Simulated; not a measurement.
# Calculations on SiH2OF4

### Relaxation

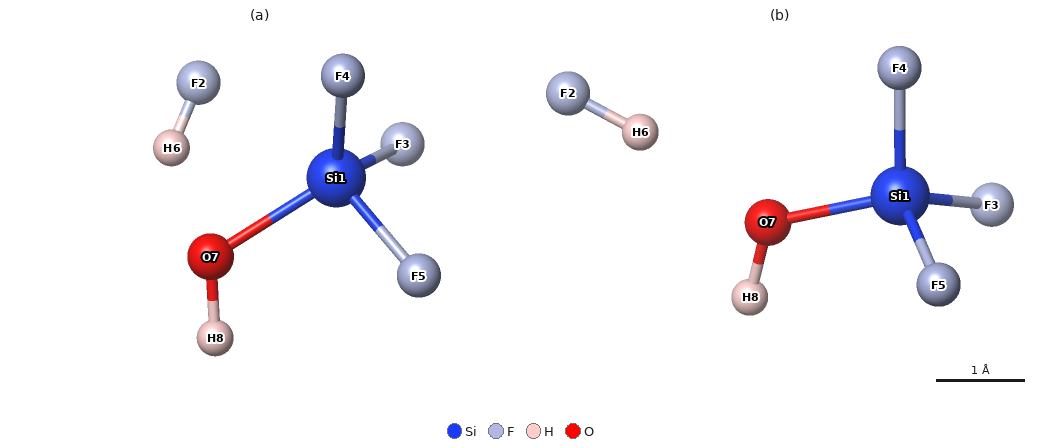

The structure of SiH₂OF₄ (started from a transition state, displaced along its imaginary mode) before (left) and after (right) a relaxation, at one scale.

A ball-and-stick model, seen at a tilt.

Method: RKS PBE0-D4/def2-TZVP.

Input
```yaml
crystal:
  periodic: [false, false, false]
  atoms:
    - {symbol: Si, position_ang: [-0.476321, -0.042989, -0.361187]}
    - {symbol: F, position_ang: [0.574295, -1.283243, 0.913753]}
    - {symbol: F, position_ang: [0.014270, -1.034548, -1.487835]}
    - {symbol: F, position_ang: [-1.766173, -0.580273, 0.385876]}
    - {symbol: F, position_ang: [-1.028997, 1.167417, -1.204047]}
    - {symbol: H, position_ang: [0.915859, -0.555453, 1.016017]}
    - {symbol: O, position_ang: [0.648306, 0.805202, 0.568485]}
    - {symbol: H, position_ang: [1.118662, 1.523786, 0.168938]}
basis:
  gaussian: {orbitals: def2-TZVP}
hamiltonian: {xc: pbe0, dispersion: d4}
relax: {f_tol: 0.005, max_steps: 200}
```

Launched with:
```bash
dft run in.yaml --threads 8 --pin off --events-out ev --progress --plain --max-ram 19148MiB
```

Describe what moved and what it gained.

Over 33 accepted moves (35 points after the start) the energy falls by 34.9 kcal/mol. The largest force component goes from 12 to 0.0022 eV/Å. The line search rejected the trial steps at points 8, 12 of the run, counted from 0. F2 moves most after the best rigid fit: 1.74 Å. By element the largest moves are F 1.74 Å, H 0.76 Å, O 0.70 Å, Si 0.54 Å. Near-neighbour distances that change, for instance: Si1–F2 2.066 → 3.988 Å, Si1–H6 2.024 → 3.084 Å, H6–O7 1.457 → 1.779 Å, F2–H6 0.810 → 0.931 Å. Among the angles between lasting bonds that change: F5–Si1–O7 98.2° → 111.4°, F4–Si1–O7 116.9° → 106.8°, F3–Si1–O7 120.1° → 111.4°. Among other motions, groups turn about Si1–O7 by about 25°.

### Relaxation

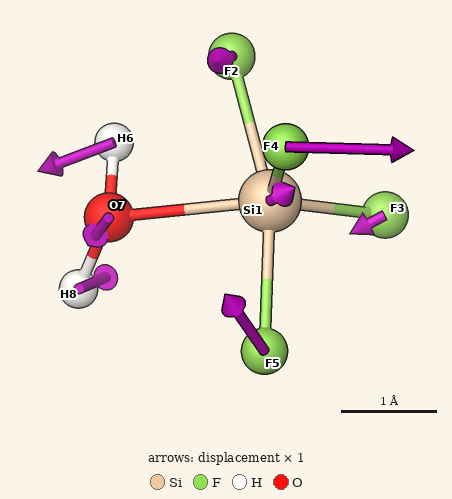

A relaxation of SiH$_{2}$OF$_{4}$ (started from a transition state, displaced along its imaginary mode). The starting structure is drawn; purple arrows show the displacements, at their true length. The two geometries are superimposed by the best rigid fit.

The picture is a ball-and-stick view, seen at a tilt.

Computed with an electronic-structure code, RKS PBE0-D4/def2-TZVP.

The input:
```yaml
crystal:
  periodic: [false, false, false]
  atoms:
    - {symbol: Si, position_ang: [-0.500111, -0.282333, -0.292968]}
    - {symbol: F, position_ang: [0.339047, -1.360056, 0.724627]}
    - {symbol: F, position_ang: [0.015733, -1.049139, -1.582872]}
    - {symbol: F, position_ang: [-1.882943, -0.583747, 0.385105]}
    - {symbol: F, position_ang: [-0.944796, 1.070009, -1.090960]}
    - {symbol: H, position_ang: [1.071895, 0.021171, 0.959828]}
    - {symbol: O, position_ang: [0.668620, 0.744466, 0.644015]}
    - {symbol: H, position_ang: [1.232454, 1.439528, 0.253225]}
basis:
  gaussian: {orbitals: def2-TZVP}
hamiltonian: {xc: pbe0, dispersion: d4}
relax: {f_tol: 0.005, max_steps: 200}
```

Command:
```bash
dft run in.yaml --threads 8 --pin off --events-out ev --progress --plain --max-ram 19148MiB
```

> Describe the change and its energy.

F4 moves most after the best rigid fit: 1.38 Å. By element the largest moves are F 1.38 Å, H 0.99 Å, O 0.68 Å, Si 0.48 Å. Among the contacts that change: Si1–H6 2.033 → 3.220 Å, Si1–O7 1.816 → 2.760 Å, Si1–F2 1.703 → 1.567 Å, H6–O7 0.886 → 0.960 Å. Bonds break, among them: Si1–O7 (1.82 → 2.76 Å). Bond angles that change, for instance: F2–Si1–F5 161.9° → 112.8°, F2–Si1–F3 91.1° → 112.4°, F3–Si1–F5 95.3° → 112.7°. After 42 accepted moves (46 points after the start) the energy has fallen by 27.1 kcal/mol. The largest force component goes from 6 to 0.0031 eV/Å. The line search rejected the trial steps at points 14, 18, 26, 27 of the run, counted from 0. The forces were under the threshold at step 29 (counted from 0), but the run went on from there. The run took 75 s on 8 threads of Arm Neoverse V1, with other jobs on the host.

### Reaction

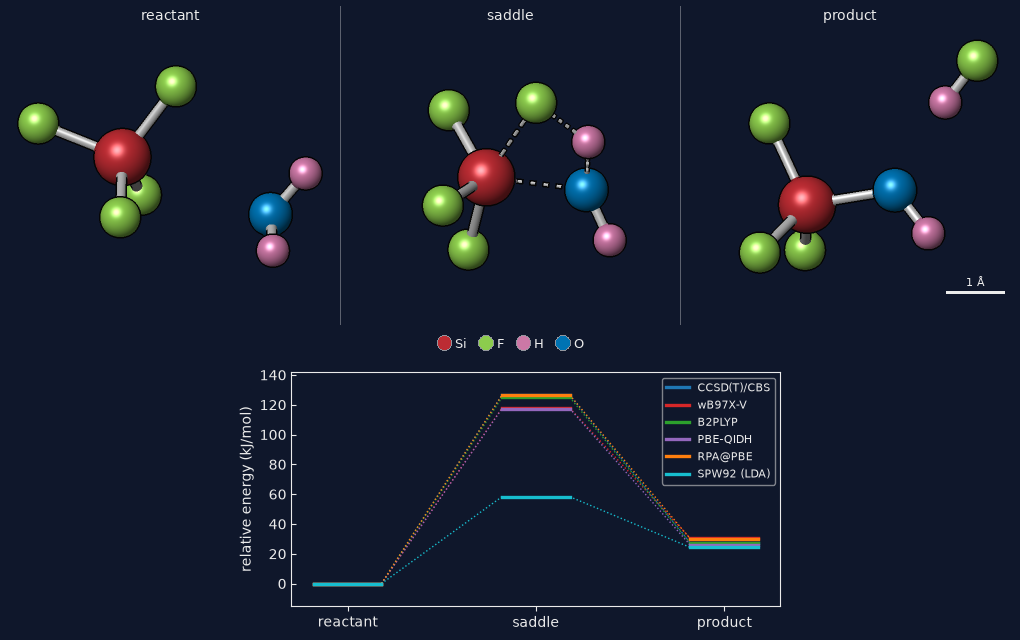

A reaction step of SiH$_{2}$OF$_{4}$, with its energy diagram. Style: ball-and-stick. Shown from a free direction. Dashed sticks mark bonds that form or break.

Stationary points at PBE0-D4/def2-TZVP, single-point energies with CCSD(T)/CBS, wB97X-V, B2PLYP, PBE-QIDH, RPA@PBE, SPW92 (LDA) (def2-TZVPP where no basis is named). The energies are electronic, without zero-point or thermal terms, and both ends are the minima reached downhill from the saddle, with any fragments still in contact. CCSD(T)/CBS stands for a frozen-core estimate: MP2 correlation extrapolated from def2-TZVPP and def2-QZVPP, CCSD(T) minus MP2 from the smaller set.

Q: What happens, and what does it cost?

A: Counted by bonded pieces, the reactant holds H₂O + SiF₄ and the product holds HF + SiHOF₃. From the reactant over the saddle to the product, bonds form: O–Si (2.76 → 1.75 → 1.62 Å), F–H (2.71 → 1.20 → 0.93 Å). Bonds break: F–Si (1.57 → 1.88 → 3.99 Å), H–O (0.96 → 1.16 → 1.78 Å). The saddle has one imaginary mode, 827i cm⁻¹. With CCSD(T)/CBS the barrier is 126.4 kJ/mol from the reactant and 99.0 kJ/mol from the product, and the product lies 27.5 kJ/mol above the reactant.

```tsv
level	barrier from the reactant (kJ/mol)	barrier from the product (kJ/mol)	the product less the reactant (kJ/mol)
CCSD(T)/CBS	126.4	99.0	27.5
wB97X-V	117.7	87.2	30.5
B2PLYP	125.0	97.9	27.1
PBE-QIDH	117.5	91.6	25.8
RPA@PBE	126.6	96.5	30.0
SPW92 (LDA)	58.3	34.0	24.3
```

Against CCSD(T)/CBS, RPA@PBE comes closest on the barrier from the reactant (+0.1 kJ/mol) and SPW92 (LDA) misses most (−68.1 kJ/mol).

Limits of the set-up: the start holds two separate molecules, 2.7 Å apart at their closest, whose relative position is a soft coordinate.
